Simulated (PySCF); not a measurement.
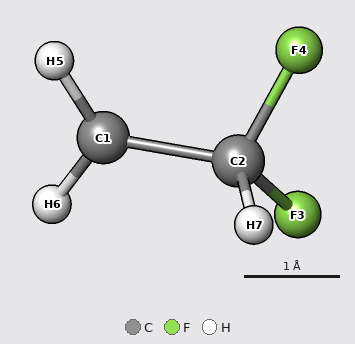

The input geometry (ball-and-stick view, seen at a tilt; atoms are numbered from 1 in the order of the input).

**Single-point calculation of C2H3F2**

System: C2H3F2, multiplicity 4.
Method: PBE/cc-pVDZ, UKS (PySCF 2.14.0).

The geometry is that of the parent species in another charge or spin state. The geometry comes from this level: PBE0-D4/def2-TZVP.

Input file (run.py)
```python
from pyscf import gto, dft

mol = gto.M(
    atom='mol.xyz',
    max_memory=1860,
    verbose=3,
    spin=3,
    basis='cc-pvdz',
)

calc0 = dft.UKS(mol, xc='pbe')
calc0.conv_tol = 1e-10
calc0.grids.level = 4
calc0.kernel()
if not calc0.converged:
    calc0 = calc0.newton().run(calc0.mo_coeff, calc0.mo_occ)

energy = calc0.e_tot
print('E = %.10f Eh' % energy)
```

File mol.xyz
```
7

C     -0.468000     0.743100    -0.025100
C      0.348800    -0.483100    -0.009500
F      0.499900    -0.944400     1.262800
F     -0.245800    -1.466400    -0.738900
H     -1.057400     0.978000    -0.899700
H     -0.376000     1.451700     0.785400
H      1.359700    -0.346900    -0.420900
```

Command:
```bash
OMP_NUM_THREADS=1 python run.py
```

Log
```
WARN: HOMO 0.039131666708633 >= LUMO -0.355960981336265

WARN: HOMO 0.00304555919545235 >= LUMO -0.263979601192136

WARN: HOMO 0.0347698306226802 >= LUMO -0.307617052381919

WARN: HOMO 0.0436839937174031 >= LUMO -0.293138356756385

WARN: HOMO 0.0317719756555475 >= LUMO -0.307721690922258

WARN: HOMO 0.0337233394699445 >= LUMO -0.307063966901661

WARN: HOMO 0.0343282252884153 >= LUMO -0.304332585832792

WARN: HOMO 0.0328455194688049 >= LUMO -0.305912985816004

WARN: HOMO 0.0290855475015128 >= LUMO -0.308198538717871

WARN: HOMO 0.0286882933735151 >= LUMO -0.308990819659426

WARN: HOMO 0.0262300823434121 >= LUMO -0.311549408678847

WARN: HOMO 0.0244747682197781 >= LUMO -0.313355697630598

WARN: HOMO 0.0245940101469491 >= LUMO -0.313331674104572

WARN: HOMO 0.0242462418599447 >= LUMO -0.313724790630963

WARN: HOMO 0.0242874824055033 >= LUMO -0.313672207550973

WARN: HOMO 0.0243000093971366 >= LUMO -0.313651287622801

WARN: HOMO 0.0242933791551758 >= LUMO -0.31365918672033

WARN: HOMO 0.0242925836095038 >= LUMO -0.313659955526332

WARN: HOMO 0.0242922991175059 >= LUMO -0.313660424825125

WARN: HOMO 0.0242925532502571 >= LUMO -0.313659836695232

converged SCF energy = -277.003282304727  <S^2> = 3.7538305  2S+1 = 4.0019148
E = -277.0032823047 Eh
```

Results in brief

```json
{"quantity": "outcome", "value": "converged"}
{"quantity": "total energy", "value": "−277.003282 hartree"}
{"quantity": "basis functions", "value": "71"}
{"quantity": "⟨S²⟩", "value": "3.754"}
{"quantity": "dipole moment", "value": "1.55 D"}
{"quantity": "hardware", "value": "1 thread of Arm Neoverse V1, 24 GiB of memory available, shared host"}
{"quantity": "wall time", "value": "25 s"}
{"quantity": "peak memory", "value": "0.36 GiB"}
```
